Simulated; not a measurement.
## CH₄Si: single-point calculation

System: CH₄Si.
Method: wB97M-V/def2-TZVPP, RKS.

The geometry was optimised with wB97X-V/def2-SVP.

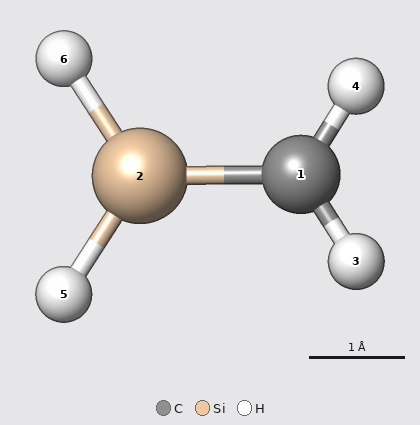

Figure 1. The structure as given in the input (ball-and-stick view, seen on its broad side; atoms are numbered from 1 in the order of the input). Bond lengths as drawn: C–H 1.10 Å, C–Si 1.70 Å and H–Si 1.48 Å.

The input:
```yaml
crystal:
  periodic: [false, false, false]
  atoms:
    - {symbol: C, position_ang: [0.106452, -0.737489, -0.113105]}
    - {symbol: Si, position_ang: [0.231047, 0.959612, -0.086009]}
    - {symbol: H, position_ang: [-0.806909, -1.251674, -0.430472]}
    - {symbol: H, position_ang: [0.935549, -1.387444, 0.186194]}
    - {symbol: H, position_ang: [-0.881285, 1.855857, -0.486578]}
    - {symbol: H, position_ang: [1.462246, 1.668938, 0.340370]}
basis:
  gaussian:
    orbitals: def2-TZVPP
hamiltonian:
  xc: {name: wB97M-V}
```

Launched with:
```bash
dft run run.yaml --threads 1 --pin off --max-ram 3480MiB --events-out events.jsonl --progress --plain --runs-dir runs
```

Log:
```
Functional definition: wB97M-V
  name "wB97M-V"
  parameter omega = 0.3/bohr
  parameter cx = 0.15
  parameter cx01 = 1.007
  parameter cx10 = 0.259
  parameter css00 = 0.443
  parameter css04 = -1.437
  parameter css10 = -4.535
  parameter css20 = -3.390
  parameter css43 = 4.278
  parameter cos00 = 1.000
  parameter cos10 = 1.358
  parameter cos20 = 2.924
  parameter cos21 = -8.812
  parameter cos60 = -1.390
  parameter cos61 = 9.142
  parameter b = 6.0
  parameter c = 0.01
  gx(w, u) = 1 - cx + cx01*u + cx10*w
  gss(w, u) = css00 + css04*u^4 + css10*w + css20*w^2 + css43*w^4*u^3
  gos(w, u) = cos00 + cos10*w + (cos20 + cos21*u)*w^2 + (cos60 + cos61*u)*w^6
  exchange = spin_sum(e_x_unif_sr(omega)*gx(b97_w, b97_u_x)) + cx*exact_x_sr(omega) + exact_x_lr(omega)
  correlation = spin_sum(e_c_pw_mod_same_spin*gss(b97_w, b97_u_same))
      + integral(e_c_pw_mod_opposite_spin*gos(b97_w_opposite, b97_u_opposite)) + vv10(b, c)
707 factors; their error is unknown
175 factors; integrals over basis functions are off by at most 1.2e-5 eV
mean field evaluation 1: about -8972.2955 eV, gradient 4.5e1 eV
mean field evaluation 2: about -8970.9805 eV, gradient 4.8e1 eV
mean field evaluation 4: about -8977.3071 eV, gradient 9.1e-1 eV
mean field evaluation 8: about -8977.3172 eV, gradient 2.8e-2 eV
mean field evaluation 16: about -8977.3166 eV, gradient 4.4e-6 eV
mean field -8977.31660063 eV, -329.9103000293 hartree, gradient 4.4e-6 eV, S^2 0.000000; 0 other end points of the search recorded, 0 dependent functions left out
reference -8977.31664335 eV, -329.9103015995 hartree; 12, 12 occupied and 117, 117 virtual orbitals, 707 factors
Total energy: -8977.31664335 eV, -329.9103015995 hartree
```

Summary:

```csv
quantity,value
outcome,converged
total energy,−329.910302 hartree
basis functions,129
SCF solution under orbital rotations,stable
hardware,"1 thread of Intel Xeon (Granite Rapids), 32 GiB of memory available, shared host"
wall time,3 s
peak memory,0.24 GiB
```
